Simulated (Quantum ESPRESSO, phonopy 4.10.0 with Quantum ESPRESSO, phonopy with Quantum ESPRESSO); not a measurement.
# MoS2, 2 layers: zone-centre modes from displaced atoms, part 2 of 2

Is this structure of MoS2, 2 layers stable at the zone centre?

Quantum ESPRESSO 7.5; DFT LDA, plane waves, GBRV ultrasoft pseudopotentials (first level; the others are named where they enter).

So far. Step 4 (From forces to phonons, Quantum ESPRESSO LDA (own cell)): The lowest optical mode at Γ lies at 25 cm⁻¹. The 3 lowest optical modes, in which whole layers slide or breathe, lie at 25 and 40 cm⁻¹.

## Step 7: From forces to phonons, Quantum ESPRESSO PBEsol (own cell)

Level of this step: DFT PBEsol, plane waves, GBRV ultrasoft pseudopotentials (phonopy 4.10.0 with Quantum ESPRESSO).

The input, phonons.py:

```python
import numpy as np
import phonopy

ph = phonopy.load('phonopy_disp.yaml', produce_fc=False, is_nac=False)
f = np.load('forces.npy')
ph.forces = f - f.mean(axis=1, keepdims=True)
ph.produce_force_constants()
ph.symmetrize_force_constants()
ph.run_qpoints([[0, 0, 0]])
print('THz', np.round(ph.qpoints.frequencies[0], 3))
ph.set_irreps([0, 0, 0], degeneracy_tolerance=0.05)
ph.show_irreps()
```

Command:

```sh
> python phonons.py
```

What it wrote:

```text
THz [-0.     0.     0.     0.447  0.447  0.816  8.563  8.563  8.584  8.584
 11.573 11.573 11.573 11.573 12.176 12.197 14.13  14.144]

-------------------------------
  Irreducible representations
-------------------------------
q-point: [0. 0. 0.]
Point group: -3m
Point group at q-point: -3m

Original rotation matrices:

     1         2         3         4         5         6
 --------  --------  --------  --------  --------  --------
  1  0  0  -1  0  0   0 -1  0   0  1  0  -1  1  0   1 -1  0
  0  1  0   0 -1  0   1 -1  0  -1  1  0  -1  0  0   1  0  0
  0  0  1   0  0 -1   0  0  1   0  0 -1   0  0  1   0  0 -1

     7         8         9        10        11        12
 --------  --------  --------  --------  --------  --------
  0  1  0   0 -1  0   1 -1  0  -1  1  0  -1  0  0   1  0  0
  1  0  0  -1  0  0   0 -1  0   0  1  0  -1  1  0   1 -1  0
  0  0 -1   0  0  1   0  0 -1   0  0  1   0  0 -1   0  0  1

Transformation matrix:

 1.000  0.000  0.000
-0.000  1.000  0.000
 0.000  0.000  1.000

Rotation matrices after transformation matrix:

     E         i        C3        S6        C3        S6
 --------  --------  --------  --------  --------  --------
  1  0  0  -1  0  0   0 -1  0   0  1  0  -1  1  0   1 -1  0
  0  1  0   0 -1  0   1 -1  0  -1  1  0  -1  0  0   1  0  0
  0  0  1   0  0 -1   0  0  1   0  0 -1   0  0  1   0  0 -1

    C2'       sgd       C2'       sgd       C2'       sgd
 --------  --------  --------  --------  --------  --------
  0  1  0   0 -1  0   1 -1  0  -1  1  0  -1  0  0   1  0  0
  1  0  0  -1  0  0   0 -1  0   0  1  0  -1  1  0   1 -1  0
  0  0 -1   0  0  1   0  0 -1   0  0  1   0  0 -1   0  0  1

Character table:

  1 (  -0.000): Not found. Try adjusting tolerance value in IRREPS.
    ( 3,   0.0) ( 3, 180.0) ( 0,   0.0) ( 0,   0.0) ( 0,   0.0) ( 0,   0.0)
    ( 1, 180.0) ( 1,   0.0) ( 1, 180.0) ( 1,   0.0) ( 1, 180.0) ( 1,   0.0)

  4 (   0.447): Eg
    ( 2,   0.0) ( 2,   0.0) ( 1, 180.0) ( 1, 180.0) ( 1, 180.0) ( 1, 180.0)
    ( 0,   0.0) ( 0,   0.0) ( 0,   0.0) ( 0,   0.0) ( 0,   0.0) ( 0,   0.0)

  6 (   0.816): A1g
    ( 1,   0.0) ( 1,   0.0) ( 1,   0.0) ( 1,   0.0) ( 1,   0.0) ( 1,   0.0)
    ( 1,   0.0) ( 1,   0.0) ( 1,   0.0) ( 1,   0.0) ( 1,   0.0) ( 1,   0.0)

  7 (   8.563): Not found. Try adjusting tolerance value in IRREPS.
    ( 4,   0.0) ( 0,   0.0) ( 2, 180.0) ( 0,   0.0) ( 2, 180.0) ( 0,   0.0)
    ( 0,   0.0) ( 0,   0.0) ( 0,   0.0) ( 0,   0.0) ( 0,   0.0) ( 0,   0.0)

 11 (  11.573): Not found. Try adjusting tolerance value in IRREPS.
    ( 4,   0.0) ( 0,   0.0) ( 2, 180.0) ( 0,   0.0) ( 2, 180.0) ( 0,   0.0)
    ( 0,   0.0) ( 0,   0.0) ( 0,   0.0) ( 0,   0.0) ( 0,   0.0) ( 0,   0.0)

 15 (  12.176): Not found. Try adjusting tolerance value in IRREPS.
    ( 2,   0.0) ( 0,   0.0) ( 2,   0.0) ( 0,   0.0) ( 2,   0.0) ( 0,   0.0)
    ( 0,   0.0) ( 2,   0.0) ( 0,   0.0) ( 2,   0.0) ( 0,   0.0) ( 2,   0.0)

 17 (  14.130): Not found. Try adjusting tolerance value in IRREPS.
    ( 2,   0.0) ( 0,   0.0) ( 2,   0.0) ( 0,   0.0) ( 2,   0.0) ( 0,   0.0)
    ( 0,   0.0) ( 2,   0.0) ( 0,   0.0) ( 2,   0.0) ( 0,   0.0) ( 2,   0.0)
```

Numbers from this step:

- highest optical zone-centre mode (no LO-TO term): 471.8 cm⁻¹
- lowest optical zone-centre mode: 14.91 cm⁻¹

No LO-TO term; unit eigenvectors of the mass-weighted matrix. Modes at Γ, with each element's share of the kinetic energy:

| mode | frequency (cm⁻¹) | Mo % | S % |
| --- | --- | --- | --- |
| 1 | 0.0 | 60 | 40 |
| 2 | 0.0 | 60 | 40 |
| 3 | 0.0 | 60 | 40 |
| 4 | 14.9 | 60 | 40 |
| 5 | 14.9 | 60 | 40 |
| 6 | 27.2 | 60 | 40 |
| 7 | 285.6 | 0 | 100 |
| 8 | 285.6 | 0 | 100 |
| 9 | 286.4 | 0 | 100 |
| 10 | 286.4 | 0 | 100 |
| 11 | 386.0 | 40 | 60 |
| 12 | 386.0 | 40 | 60 |
| 13 | 386.0 | 40 | 60 |
| 14 | 386.0 | 40 | 60 |
| 15 | 406.1 | 0 | 100 |
| 16 | 406.8 | 0 | 100 |
| 17 | 471.3 | 40 | 60 |
| 18 | 471.8 | 40 | 60 |

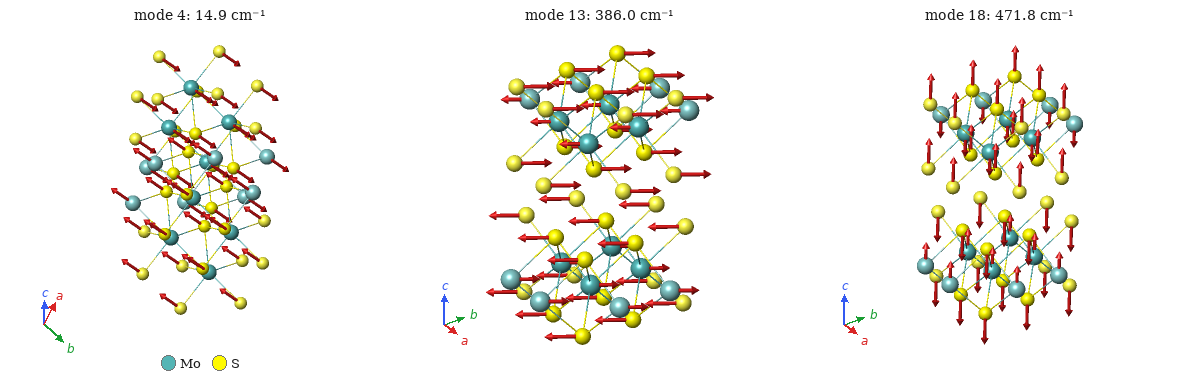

Displacement patterns of modes 4, 13 and 18 at Γ; arrows are exaggerated. 2×2×1 cells are drawn. Some periodic images of atoms are drawn too.

The highest optical mode goes from 477 cm⁻¹ in the first level to 472 cm⁻¹, in a cell 1.2 % larger, which alone would push it that way. The 3 lowest optical modes, in which whole layers slide or breathe, lie at 15 and 27 cm⁻¹.

## Step 8: Side by side: Quantum ESPRESSO LDA GBRV ultrasoft 40 (own cell) and Quantum ESPRESSO PBEsol GBRV ultrasoft 40 (own cell)

Modes are matched by rank at each shared wavevector, so modes of unlike symmetry can be paired where their order differs.

Worked out from the results:

| Item | Value |
| --- | --- |
| root-mean-square difference | 6.53 cm⁻¹ |
| largest difference | 12.86 cm⁻¹ |

The 12 of 15 modes that differ most. Frequencies side by side:

| q (reciprocal lattice) | mode | Quantum ESPRESSO LDA GBRV ultrasoft 40 (own cell) (cm⁻¹) | Quantum ESPRESSO PBEsol GBRV ultrasoft 40 (own cell) (cm⁻¹) |
| --- | --- | --- | --- |
| 0 0 0 | 4 | 25.18 | 14.91 |
| 0 0 0 | 5 | 25.18 | 14.91 |
| 0 0 0 | 6 | 40.09 | 27.23 |
| 0 0 0 | 9 | 290.6 | 286.4 |
| 0 0 0 | 11 | 390.9 | 386 |
| 0 0 0 | 12 | 390.9 | 386 |
| 0 0 0 | 13 | 391.1 | 386 |
| 0 0 0 | 14 | 391.1 | 386 |
| 0 0 0 | 15 | 410.6 | 406.1 |
| 0 0 0 | 16 | 412.8 | 406.8 |
| 0 0 0 | 17 | 475.9 | 471.3 |
| 0 0 0 | 18 | 476.8 | 471.8 |

The largest difference on the solved modes is 12.9 cm⁻¹, 2.7 % of the first level's highest frequency, between 40 and 27 cm⁻¹ as paired by rank.

## Step 9: The ladder

Results and cost are set side by side.

Optical modes at the zone centre, no LO-TO term; the CPU times of displaced-cell rows hold their relaxation where they had one. Levels:

| level | volume (Å³/atom) | highest (cm⁻¹) | median (cm⁻¹) | lowest optical (cm⁻¹) | imaginary modes | CPU time (s) |
| --- | --- | --- | --- | --- | --- | --- |
| Quantum ESPRESSO LDA GBRV ultrasoft 40 (own cell) | 34.13 | 476.8 | 390.9 | 25.2 | 0 | 6605 |
| Quantum ESPRESSO PBEsol GBRV ultrasoft 40 (own cell) | 34.55 | 471.8 | 386 | 14.9 | 0 | 7025 |

The highest mode spans 471.8 to 476.8 cm⁻¹ over the rows.

## Step 10: Results

```json
{
 "space group after relaxation": "P-3m1",
 "highest and lowest optical mode, Quantum ESPRESSO LDA GBRV ultrasoft 40 (own cell)": "477 and 25 cm⁻¹",
 "highest and lowest optical mode, Quantum ESPRESSO PBEsol GBRV ultrasoft 40 (own cell)": "472 and 15 cm⁻¹",
 "highest optical zone-centre mode (no LO-TO term) (first level)": "476.8 cm⁻¹"
}
```

With Quantum ESPRESSO LDA the optical modes of MoS2 at the zone centre run from 25 to 477 cm⁻¹, so it is stable at Γ. Each in its own relaxed cell, Quantum ESPRESSO PBEsol GBRV ultrasoft 40 misses Quantum ESPRESSO LDA GBRV ultrasoft 40 by 1.4 % of its highest frequency (root mean square). The rigid-layer modes lie at 25 and 40 cm⁻¹ with LDA; 15 and 27 cm⁻¹ with PBEsol. The shear modes among them rest on in-plane shifts of a few thousandths of an Å and are less sure than the breathing modes. Where modes are paired by rank, a crossing of modes can hide larger changes than these shares show. No row of the table has an imaginary mode at the zone centre; other wavevectors were not solved. These are harmonic frequencies at zero temperature: anharmonic shifts and linewidths and thermal expansion are left out. The sheet is repeated along c with vacuum between and no cut of the Coulomb interaction. The slab follows the bulk's usual stacking. Volumes include the vacuum, so their changes are changes of area. Without a dispersion term the binding between layers is left to the functional's own error: LDA binds by chance, gradient-corrected functionals hardly bind.

Measured cost of this study's runs, whether or not they are used above (Quantum ESPRESSO, MoS2, 6 atoms, k-mesh 9×9×1), all on 8 threads of Arm Neoverse V1, shared host:

| run | level | supercell | wall time |
| --- | --- | --- | --- |
| relax cell and atoms | LDA | – | 8.6 min |
| forces on displaced supercells | LDA | 1×1×1 | 5.2 min |
| forces on displaced supercells | PBEsol | 1×1×1 | 5.2 min |

[Host names and launcher messages were left out of these logs when they were recorded.]

[Logs are printed without paths, hosts, clocks, repeated set-up lines and the standing remarks that a program may print on its own settings, such as how far it seeks lower states.]

[Hosts, paths, dates, database ids (printed as entryN), source tags and the programs' standing remarks are cut or masked in the printed files.]
